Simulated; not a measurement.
# Structure of YI₃

YI₃ (space group Pm3̄m, No. 221), with a = 5.878 Å. This is the relaxed structure, by LDA.

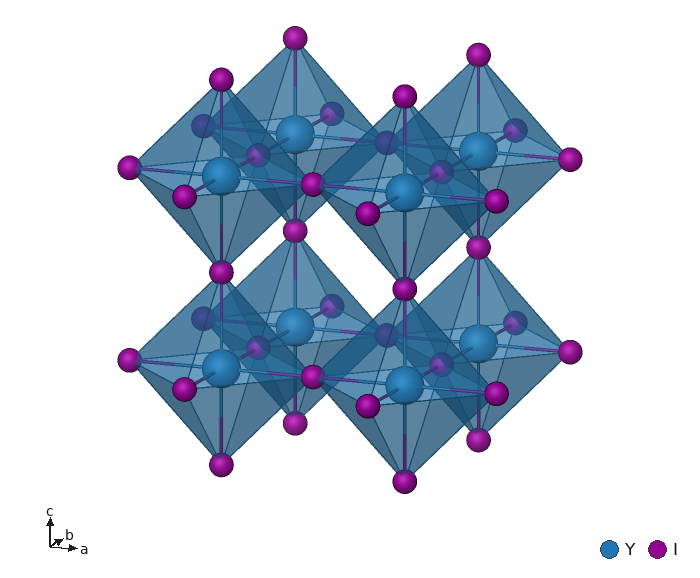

The Y atoms sit inside the shaded polyhedra. Thin lines mark the conventional cell. Atoms beyond the cell are drawn where they complete the neighbours of those inside.

Each Y has six I neighbours, 2.94 Å away, at the corners of a regular octahedron. The YI₆ octahedra share corners with one another. Each I is bound to two Y. Taken together, the bonds run through the whole crystal in three dimensions.

The conventional cell holds 1 formula unit in 203.1 Å³, which makes a density of 3.84 g/cm³. The structure was constructed for the calculation and doesn't come from an experiment.

Run time: 6.7 s on 4 threads of Arm Neoverse V2, shared host (cell relaxation, LDA, YI3, 4 atoms, k-mesh 6×6×6, cutoff 420 eV).
